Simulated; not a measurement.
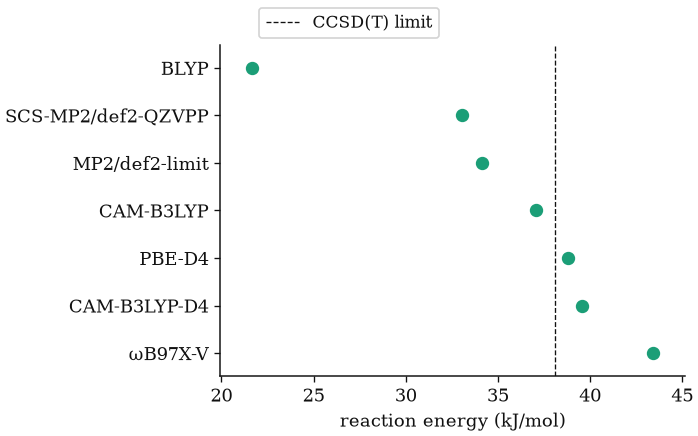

Electronic reaction energy of Al₂Si₂H₇F ([F][AlH][SiH2][SiH2][AlH2]) + GaH₃ ([GaH3]) → GaAlSi₂H₈ ([AlH2][SiH2][SiH2][GaH2]) + AlH₂F ([F][AlH2]) (SMILES in brackets) at several levels (functionals in def2-TZVPP unless a basis is named), isolated molecules at PBE0-D4 triple-zeta geometries, minima by their frequencies, no zero-point or thermal terms. The line is frozen-core CCSD(T) at the basis limit (MP2 extrapolated from triple and quadruple zeta, plus CCSD(T) less MP2 in a smaller set). No dispersion term is added to BLYP and CAM-B3LYP. The distance of SCS-MP2/def2-QZVPP to the limit includes basis error.

> Which level comes closest to the line (CCSD(T) limit), and which misses most?

Closest PBE-D4 (38.8 kJ/mol), against 38.1 kJ/mol; farthest BLYP (21.7 kJ/mol).

> Give the values.

```tsv
level	kJ/mol	less CCSD(T) limit
BLYP	21.7	−16.4
SCS-MP2/def2-QZVPP	33.0	−5.1
MP2/def2-limit	34.1	−4.0
CAM-B3LYP	37.0	−1.1
PBE-D4	38.8	0.7
CAM-B3LYP-D4	39.6	1.5
ωB97X-V	43.4	5.3
CCSD(T) limit	38.1	0.0
```

Caveats: no scalar relativity up to krypton; outer-core shells are correlated without core-valence functions, which makes the correlated values less sure; one conformer of each flexible molecule.
